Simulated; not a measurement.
# What SnO (model cell, started as CsCl type) distorts into, part 2 of 2

Wanted: the energy along a soft mode of SnO (model cell, started as CsCl type) and the structure at the end.

DFT PBEsol, scalar-relativistic, plane waves, PAW.

So far, highest frequency on the path or at a solved wavevector (cm⁻¹): step 2 (response at finite wavevector) 330. Also lowest frequency on the path (cm⁻¹): step 2 -283.

The structure was built from a prototype and need not be the compound's stable phase.

**6. Relaxing from the distorted cell**

Starting from the lowest point found, all atoms and the cell are let go, so that strain and other modes of the same symmetry can join in.

input.yaml

```yaml
crystal:
  lattice:
    - [3.0805550157, 0.0, 0.0]
    - [0.0, 3.0805550157, 0.0]
    - [0.0, 0.0, 3.0805550157]
  atoms:
    - { symbol: Sn, position: [0.0, 0.0262499097, 0.0] }
    - { symbol: O, position: [0.5, 0.3052299027, 0.5] }
kpoints:
  mp_grid: { grid: [12, 12, 12] }
hamiltonian:
  xc: pbesol
scf:
  occupations: { method: methfessel_paxton, width: 0.15 }
output:
  forces: true
  stress: true
  eigenvalues: true
relax:
  adjacent_minimum: "off"
  f_tol: 0.002
  max_steps: 120
  cell: { stress_tol: 0.03 }
```

Launch:

```sh
> dft run input.yaml --threads 4 --pin off --max-ram 7168MiB --backend cpu --events-out ev --progress --plain --runs-dir out
```

Numbers of over 12 decimals in the logs are rounded to 6 here.

Output:

```text
[...]
Crystal: 2 atoms, lattice volume = 29.234 Å³
Basis set: ecut = 420 eV, 587 PW (Γ), exchange–correlation on 48×48×48 points (8 copies of the dense FFT grid, shifted against one another)
Bands: 14, of which v1, the nominal top of the filled ones, is band 10 counted from 1 (9 counted from 0)
Symmetry: 8 space group operations
[...]
k-points: 196 of 1728 (time reversal used)
[...]
SCF iter   1: F=—  HF=-6509.683282 eV  |F-HF|=—  |Δ(HF+E_count)|=         —  Δρ=1.54e-2  dr2=6.16e-2  ethr=1.77e-3  ⟨swp⟩=5.1  Hψ=13755  notcnv=0
[...]
SCF iter   6: F=-6509.667540 eV  HF=-6509.667540 eV  |F-HF|=3.50e-9  |Δ(HF+E_count)|=   5.99e-8  S|Δr|=    0.00e0  Δρ=1.02e-5  dr2=2.00e-8  ethr=5.00e-10  ⟨swp⟩=5.4  Hψ=12632  notcnv=0
SCF 1 converged in 6 iterations: F = -6509.667540 eV  dr2 = 2.00e-8
[...]
relax step   1: F+E_penalty+E_count = -6509.66754034 eV  Δ(F+E_penalty+E_count) = +0.000e0 eV  max|allowed force component| = 5.165e-1 eV/Å  Δτ_max = 0.0000 Å  P = +5.259 GPa  Ω = 29.234 Å³  (6 SCF iters, dr2 threshold 1.00e-7 eV, accepted)
Crystal: 2 atoms, lattice volume = 32.545 Å³
Basis set: ecut = 420 eV, 619 PW (Γ), exchange–correlation on 48×48×48 points (8 copies of the dense FFT grid, shifted against one another)
[...]
SCF iter   6: F=-6509.759693 eV  HF=-6509.759693 eV  |F-HF|=2.12e-9  |Δ(HF+E_count)|=   4.94e-8  S|Δr|=    0.00e0  Δρ=6.33e-6  dr2=5.28e-9  ethr=6.09e-10  ⟨swp⟩=2.9  Hψ=10682  notcnv=0
SCF 2 converged in 6 iterations: F = -6509.759693 eV  dr2 = 5.28e-9
relax step   2: F+E_penalty+E_count = -6509.75969295 eV  Δ(F+E_penalty+E_count) = -9.215e-2 eV  max|allowed force component| = 2.703e-1 eV/Å  Δτ_max = 0.1059 Å  P = -2.911 GPa  Ω = 32.545 Å³  energy of the carried Pulay correction = -1.046e-2 eV  (6 SCF iters, dr2 threshold 2.00e-7 eV, accepted)
Crystal: 2 atoms, lattice volume = 32.376 Å³
[...]
SCF iter   5: F=-6509.770763 eV  HF=-6509.770763 eV  |F-HF|=1.60e-9  |Δ(HF+E_count)|=   1.28e-7  S|Δr|=    0.00e0  Δρ=9.33e-6  dr2=8.98e-9  ethr=1.00e-9  ⟨swp⟩=5.0  Hψ=12124  notcnv=0
SCF 3 converged in 5 iterations: F = -6509.770763 eV  dr2 = 8.98e-9
relax step   3: F+E_penalty+E_count = -6509.77076294 eV  Δ(F+E_penalty+E_count) = -1.107e-2 eV  max|allowed force component| = 2.311e-1 eV/Å  Δτ_max = 0.0168 Å  P = -2.498 GPa  Ω = 32.376 Å³  energy of the carried Pulay correction = -9.952e-3 eV  (5 SCF iters, dr2 threshold 2.00e-7 eV, accepted)
[... from here on, the SCF cycles and remarks between the steps are left out ...]
relax step   4: F+E_penalty+E_count = -6509.81507553 eV  Δ(F+E_penalty+E_count) = -4.431e-2 eV  max|allowed force component| = 1.721e-1 eV/Å  Δτ_max = 0.0847 Å  P = -0.866 GPa  Ω = 31.349 Å³  energy of the carried Pulay correction = -6.811e-3 eV  (6 SCF iters, dr2 threshold 2.00e-7 eV, accepted)
relax step   5: F+E_penalty+E_count = -6509.85056978 eV  Δ(F+E_penalty+E_count) = -3.549e-2 eV  max|allowed force component| = 1.534e-2 eV/Å  Δτ_max = 0.2000 Å  P = +1.988 GPa  Ω = 30.440 Å³  energy of the carried Pulay correction = -3.944e-3 eV  (6 SCF iters, dr2 threshold 2.00e-7 eV, accepted)
relax step   6: F+E_penalty+E_count = -6509.85216327 eV  Δ(F+E_penalty+E_count) = -1.593e-3 eV  max|allowed force component| = 2.308e-3 eV/Å  Δτ_max = 0.0195 Å  P = -0.342 GPa  Ω = 31.073 Å³  energy of the carried Pulay correction = -5.951e-3 eV  (5 SCF iters, dr2 threshold 2.00e-7 eV, accepted)
relax step   7: F+E_penalty+E_count = -6509.85251261 eV  Δ(F+E_penalty+E_count) = -3.493e-4 eV  max|allowed force component| = 5.567e-4 eV/Å  Δτ_max = 0.0021 Å  P = +0.004 GPa  Ω = 31.026 Å³  energy of the carried Pulay correction = -5.801e-3 eV  (4 SCF iters, dr2 threshold 2.00e-7 eV, accepted)
relax step   8: F+E_penalty+E_count = -6509.85248577 eV  Δ(F+E_penalty+E_count) = +2.684e-5 eV  max|allowed force component| = 1.800e-4 eV/Å  Δτ_max = 0.0006 Å  P = -0.001 GPa  Ω = 31.035 Å³  energy of the carried Pulay correction = -5.831e-3 eV  (4 SCF iters, dr2 threshold 1.14e-8 eV, accepted)
relax step   9: F+E_penalty+E_count = -6509.86432659 eV  Δ(F+E_penalty+E_count) = -1.184e-2 eV  max|allowed force component| = 1.951e-4 eV/Å  Δτ_max = 0.0000 Å  P = +0.467 GPa  Ω = 31.035 Å³  stress off target by 6.78e-1 GPa  SCF on the basis re-selected at this cell (its energy is not comparable with the rows above)  (7 SCF iters)
relax step  10: F+E_penalty+E_count = -6509.86420992 eV  Δ(F+E_penalty+E_count) = +1.167e-4 eV  max|allowed force component| = 1.663e-4 eV/Å  Δτ_max = 0.0001 Å  P = +0.038 GPa  Ω = 31.134 Å³  energy of the carried Pulay correction = -3.141e-4 eV  (3 SCF iters, dr2 threshold 2.00e-7 eV, accepted)
relax step  11: F+E_penalty+E_count = -6509.86417339 eV  Δ(F+E_penalty+E_count) = +3.654e-5 eV  max|allowed force component| = 5.825e-5 eV/Å  Δτ_max = 0.0002 Å  P = +0.000 GPa  Ω = 31.145 Å³  energy of the carried Pulay correction = -3.520e-4 eV  (3 SCF iters, dr2 threshold 5.27e-9 eV, accepted)
[...]
SCF iter   5: F=-6509.864547 eV  HF=-6509.864547 eV  |F-HF|=0.00e0  |Δ(HF+E_count)|=  1.56e-10  S|Δr|=    0.00e0  Δρ=8.02e-8  dr2=1.14e-12  ethr=1.00e-12  ⟨swp⟩=5.5  Hψ=10927  notcnv=0
SCF 12 converged in 5 iterations: F = -6509.864547 eV  dr2 = 1.14e-12
relax step  12: F+E_penalty+E_count = -6509.86454684 eV  Δ(F+E_penalty+E_count) = -3.735e-4 eV  max|allowed force component| = 1.972e-5 eV/Å  Δτ_max = 0.0000 Å  P = +0.002 GPa  Ω = 31.145 Å³  stress off target by 3.24e-3 GPa  SCF on the basis re-selected at this cell (its energy is not comparable with the rows above)  (5 SCF iters)
[...]
SCF converged after 5 iterations
[...]
Free energy (F): -6509.864547 eV
[...]
Internal energy: -6509.864694 eV  (E = F + TS)
E sigma→0 (E₀):  -6509.864584 eV
Entropy (-TS):   0.000147 eV (0.074 meV/atom)
Fermi energy:    10.764728 eV
[...]
--- Forces (eV/Å), atoms counted from 1 ---
  atom   1  Sn     0.00000000     0.00001986    -0.00000000
  atom   2  O     -0.00000000    -0.00001958     0.00000000
  max |Σ_I F_I| component: 2.84e-7 eV/Å
--- Stress (GPa, compression-positive) ---
        0.003243       0.000000       0.000000
        0.000000      -0.000367       0.000000
        0.000000       0.000000       0.003243
  P = ⅓ Tr σ = 0.0020 GPa (0.020 kbar)
--- Band table (eV; the first three rows and the last of 196) ---
  k-point 0: bands = [... 6 lower, 4.1914, 6.5659, 6.5659, 8.7359, 18.0083, 18.9160, 18.9160, 19.8700]
  k-point 1: bands = [... 6 lower, 3.8309, 6.6402, 6.9157, 8.7686, 17.1896, 18.7704, 19.4961, 19.8427]
  k-point 2: bands = [... 6 lower, 3.0984, 6.8497, 7.6356, 8.8590, 15.9196, 18.3648, 19.7606, 20.1410]
  k-point 195: bands = [... 6 lower, 4.8795, 4.8795, 7.5241, 9.1414, 10.4544, 16.3592, 16.3592, 18.7140]
--- Relaxed structure (10 steps of the walk, 10 accepted, 2 SCFs on fresh bases) ---
  F+E_penalty+E_count = -6509.86454684 eV   max|allowed force component| = 1.972e-5 eV/Å   (the final SCF, on the basis selected at the relaxed cell)
  cell:  # Å, volume = 31.1450 Å³
    - [3.232069, 0, 0]
    - [0, 2.981450, 0.0]
    - [0, 0.0, 3.232069]
  atoms:
    - { symbol: Sn, position: [0, 0.165732, 0.0] }
    - { symbol: O, position: [0.500000, 0.165748, 0.500000] }
```

It took 23 s on 4 threads of Arm Neoverse V2, shared host; peak memory 0.42 GiB.

Relaxation path:

```tsv
step	energy less that of the first step (eV)	largest force component (eV/Å)	pressure (GPa)	volume (Å³)
1	0.0000	0.5165	5.26	29.23
2	-0.0922	0.2703	-2.91	32.55
3	-0.1032	0.2311	-2.50	32.38
4	-0.1475	0.1721	-0.87	31.35
5	-0.1830	0.0153	1.99	30.44
6	-0.1846	0.0023	-0.34	31.07
7	-0.1850	0.0006	0.00	31.03
8	-0.1849	0.0002	0.00	31.04
9*	-0.1968	0.0002	0.47	31.04
10	-0.1967	0.0002	0.04	31.13
11	-0.1966	0.0001	0.00	31.15
12*	-0.1970	0.0000	0.00	31.15
```

Relaxation steps marked * repeat the geometry before them on a plane-wave basis chosen anew for their cell, so energy and pressure can jump there.

The run keeps the 8 symmetry operations that it works with, so distortions that break them were not tested.

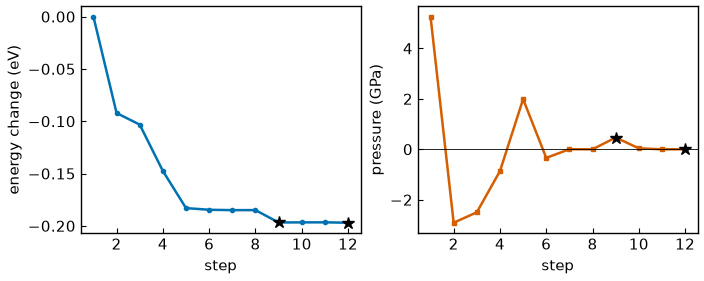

Energy and pressure along the relaxation. Stars mark steps on a basis chosen anew.

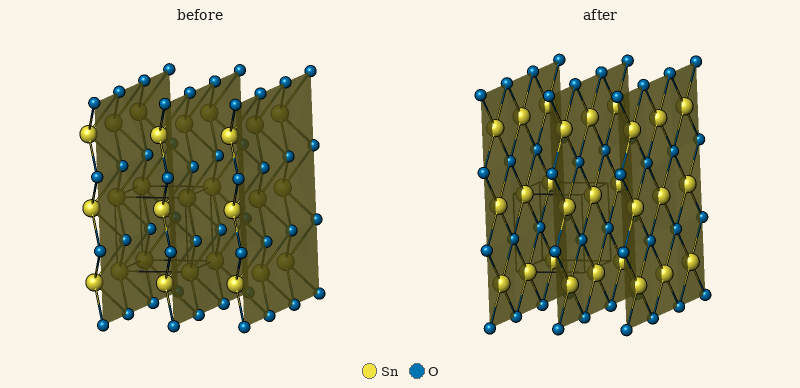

Before and after, at one scale.

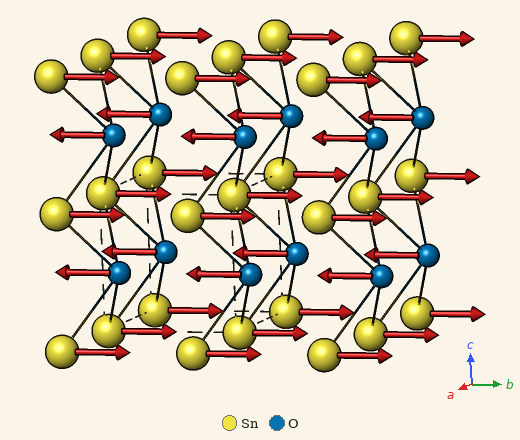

Displacements in the relaxation, exaggerated, measured against the changing cell; the longest in the cell stands for 0.42 Å. 2×3×2 cells are drawn. Some periodic images of atoms are drawn too.

```tsv
cell as run	before	after	change
a (Å)	3.081	3.232	+4.9 %
b (Å)	3.081	2.981	-3.2 %
c (Å)	3.081	3.232	+4.9 %
volume (Å³/atom)	14.62	15.57	+6.5 %
```

The atoms that moved most (Å, as changes of fractional coordinates times the final cell):

```tsv
atom	dx	dy	dz	length
Sn1	0.000	0.416	0.000	0.416
O2	0.000	-0.416	0.000	0.416
```

Final coordinates:

```xyz
2
Lattice="3.2321 0.0000 0.0000 0.0000 2.9815 0.0000 0.0000 0.0000 3.2321" Properties=species:S:1:pos:R:3 pbc="T T T"
Sn    0.0000    0.4941    0.0000
O     1.6160    0.4942    1.6160
```

Numbers from this step:

```
pressure        : 0.002040 GPa
volume per atom : 15.57 Å³
```

The distorted start has space group P4mm; the relaxation ends in P4/mmm.

**7. The new phase in its own primitive cell**

The relaxed structure is symmetrised, reduced to its primitive cell and relaxed tightly, as its phonons need.

input.yaml, the sections that differ from step 6:

```yaml
crystal:
  lattice:
    - [3.2320690104, 0.0, 0.0]
    - [0.0, 3.2320690104, 0.0]
    - [0.0, 0.0, 2.9814501676]
  atoms:
    - { symbol: Sn, position: [0.0, 0.0, 0.5] }
    - { symbol: O, position: [0.5, 0.5, 0.5] }
relax:
  adjacent_minimum: "off"
  f_tol: 0.001
  max_steps: 60
  cell: { stress_tol: 0.01 }
# kpoints, hamiltonian, scf, output: as in step 6
```

Output:

```text
[...]
Crystal: 2 atoms, lattice volume = 31.145 Å³
Basis set: ecut = 420 eV, 609 PW (Γ), exchange–correlation on 48×48×40 points (8 copies of the dense FFT grid, shifted against one another)
Bands: 14, of which v1, the nominal top of the filled ones, is band 10 counted from 1 (9 counted from 0)
Symmetry: 16 space group operations
[...]
k-points: 196 of 1728
[...]
k-point 195: bands = [... 6 lower, 4.8795, 4.8795, 7.5241, 9.1414, 10.4544, 16.3592, 16.3592, 18.7140]
--- Relaxed structure (1 steps of the walk, 1 accepted, 1 SCFs on fresh bases) ---
[...]
cell:  # Å, volume = 31.1450 Å³
    - [3.2320690104, 0.0, 0.0]
    - [0.0, 3.2320690104, 0.0]
    - [0.0, 0.0, 2.9814501676]
  atoms:
    - { symbol: Sn, position: [0.0, 0.0, 0.5] }
    - { symbol: O, position: [0.5, 0.5, 0.5] }
[key lines of the parts left out:]
SCF converged after 5 iterations
Free energy (F): -6509.864547 eV
Fermi energy:    10.764728 eV
P = ⅓ Tr σ = 0.0020 GPa (0.020 kbar)
```

Elapsed: 2.4 s, on 4 threads; peak memory 0.38 GiB.

Little changed from the start: no atom moved by 0.005 Å and no cell edge by 0.1 %.

Numbers from this step:

| Item | Value |
| --- | --- |
| pressure | 0.002039 GPa |

The forces vanish by symmetry and the pressure is 0.002 GPa, within the tolerances set. The cell now holds 15.57 Å³/atom.

**8. Modes of the new phase**

A relaxed structure may still be a saddle point, so its zone-centre modes are computed. No field response is asked, since the mesh shows no gap.

input.yaml, the sections that differ from step 7:

```yaml
output:
  eigenvalues: true
phonons:
  method: dfpt
# crystal, kpoints, hamiltonian, scf: as in step 7
# relax: removed
```

Output:

```text
zone centre: on kpoints.mp_grid the ground state, and the responses unless they are solved on pairs of k-points, stand on 343 of the mesh's 1728 k-points, reduced under 8 symmetry operations, with k and −k counted as one. Each operation leaves every solved displacement unchanged or reverses it
[...]
Crystal: 2 atoms, lattice volume = 31.145 Å³
Basis set: ecut = 420 eV, 609 PW (Γ), exchange–correlation on 48×48×40 points (8 copies of the dense FFT grid, shifted against one another)
Bands: 14, of which v1, the nominal top of the filled ones, is band 10 counted from 1 (9 counted from 0)
Symmetry: 16 space group operations
k-points: 343 of 1728 (irreducible under 8 space group operations)
[...]
SCF iter   1: F=—  HF=-6509.900557 eV  |F-HF|=—  |Δ(HF+E_count)|=         —  Δρ=2.22e-2  dr2=1.53e-1  ethr=1.77e-3  ⟨swp⟩=5.0  Hψ=25504  notcnv=0
[...]
SCF iter   8: F=-6509.864547 eV  HF=-6509.864547 eV  |F-HF|=9.09e-13  |Δ(HF+E_count)|=  2.27e-11  S|Δr|=    0.00e0  Δρ=7.07e-8  dr2=7.79e-13  ethr=1.00e-12  ⟨swp⟩=5.9  Hψ=18877  notcnv=0
SCF 1 converged in 8 iterations: F = -6509.864547 eV  dr2 = 7.79e-13
[...]
DFPT response loops at Γ: preconditioner auto → Kerker (q_TF=auto, 2.534 Å⁻¹) (partly filled bands, converged f_vac=0.000); β = 1.00, the filter's whole step (`scf.mixing.beta` (0.50) is not read by the response loops under this deck's `scf.mixing.preconditioner`; to damp them name `kerker` or `kerker_dos`, under which they read `scf.mixing.beta`, and type it under 1.00, their step now; both keys bind the ground state too); Broyden in place of MSR1
SCF converged after 8 iterations
[...]
Free energy (F): -6509.864547 eV
[...]
Internal energy: -6509.864694 eV  (E = F + TS)
E sigma→0 (E₀):  -6509.864584 eV
Entropy (-TS):   0.000147 eV (0.074 meV/atom)
Fermi energy:    10.764728 eV
[...]
--- Band table (eV; the first three rows and the last of 343) ---
  k-point 0: bands = [... 6 lower, 4.1914, 6.5659, 6.5659, 8.7359, 18.0083, 18.9160, 18.9160, 19.8700]
  k-point 1: bands = [... 6 lower, 4.2383, 6.5928, 6.5928, 8.5989, 18.0999, 18.2378, 19.0245, 19.0245]
  k-point 2: bands = [... 6 lower, 4.3666, 6.6653, 6.6653, 8.2549, 16.3073, 18.3744, 19.3429, 19.3429]
  k-point 342: bands = [... 6 lower, 4.8795, 4.8795, 7.5241, 9.1414, 10.4544, 16.3592, 16.3592, 18.7140]
--- Phonons (Γ-DFPT): 4 representative perturbations + reference, on 343 of 1728 k-points (Σ response iterations 14) ---
  k mesh reduced under 8 symmetry operations, with k and −k counted as one. Each operation leaves every solved displacement unchanged or reverses it
  ASR residual: 7.702e-5 → 0.000e0 eV/Å²; symmetrization residual: 3.476e-6 eV/Å²
  ASR residual per site (eV/Å²): 7.70e-5 7.19e-5
  Γ frequencies (cm⁻¹): 0.00 0.00 0.00 82.07 82.07 88.58
  non-analytic LO–TO correction: not included (Born effective charges unavailable; polar crystals: no LO–TO splitting at Γ)
```

Elapsed: 13 s, on 4 threads; peak memory 0.72 GiB; 49 s of CPU time.

Numbers from this step:

- sum-rule residual before enforcement: 7.70e-5 eV/Å²
- point group: 4/mmm
- highest optical mode at the zone centre (no LO-TO term): 88.58 cm⁻¹
- lowest optical zone-centre mode: 82.07 cm⁻¹

Patterns of degenerate modes are one choice out of their space. Modes at Γ, with each element's share of the kinetic energy:

```tsv
mode	frequency (cm⁻¹)	symmetry	Sn %	O %
1	0.0	acoustic	88	12
2	0.0	acoustic	88	12
3	0.0	acoustic	88	12
4	82.1	Eu	12	88
5	82.1	Eu	12	88
6	88.6	A2u	12	88
```

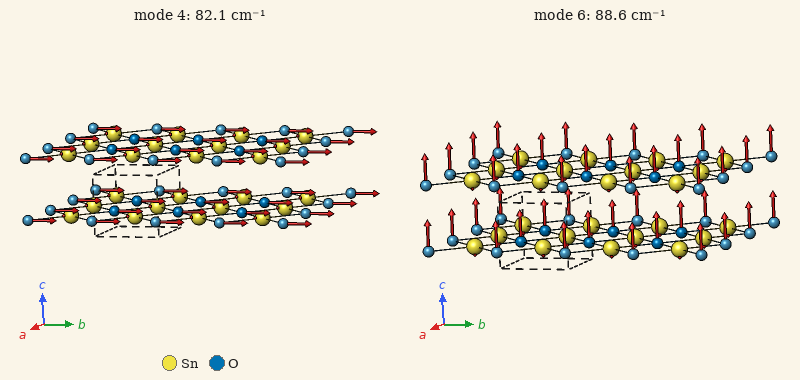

Displacement patterns of modes 4 and 6 at Γ; arrows are exaggerated. 2×3×2 cells are drawn. Some periodic images of atoms are drawn too.

Before it was imposed, the acoustic sum rule was missed by 7.7e-5 eV/Å². Small misses are needed for a sound result but don't prove that mesh and cutoff are converged. The lowest optical mode is real, 82.1 cm⁻¹.

**9. Results**

```json
{"unstable mode of the parent": "q = (0, 0, 0), 269i cm⁻¹", "depth at the lowest point sampled": "225 meV/atom", "largest atomic shift at that point": "0.6 Å", "space group reached (within 0.01 Å)": "P4/mmm", "energy gained over the parent (first relaxation, on the mesh of the frozen mode)": "324 meV/atom", "volume per atom, phase reached": "15.6 Å³", "lowest optical zone-centre mode, phase reached": "82.1 cm⁻¹", "highest optical mode at the zone centre (no LO-TO term), phase reached": "88.6 cm⁻¹"}
```

What this shows: Along this mode the structure falls into P4/mmm, 324 meV/atom below the parent. At the parent's cell the well is 225.0 meV/atom deep on the steps tried, with its lowest point at a shift of 0.6 Å. That is the last step tried, so the steps alone don't bracket the bottom of the well. Relaxing atoms and cell changes the gain by +98.53 meV/atom against the lowest step (energies at zero smearing). The new phase has no imaginary mode at the zone centre of its cell; other wavevectors were not checked. Of the 6 patterns followed to their end from this parent, this one ends 67.3 meV/atom above the lowest, R3m. Another end point lies within 1 meV/atom; how such a difference moves with mesh and cutoff was not tested. Each path keeps the symmetry of its pattern, so a lower phase may lie along a pattern not tried. With no gap, or one that is small against the smearing, the frequencies hang on the k mesh and the smearing, most of all near Kohn anomalies. A semilocal functional can close a gap that the real compound would have, so the metallic treatment may be an artefact of the level. Spin-orbit coupling is left out, which can matter for the heavy elements here. The starting cell was built on a prototype and not taken from a measurement, so the phase need not exist.

[Logs are printed without paths, hosts, clocks, repeated set-up lines and the standing remarks that a program may print on its own settings, such as how far it seeks lower states.]

[Hosts, paths, dates, database ids (printed as entryN), source tags and the programs' standing remarks are cut or masked in the printed files.]
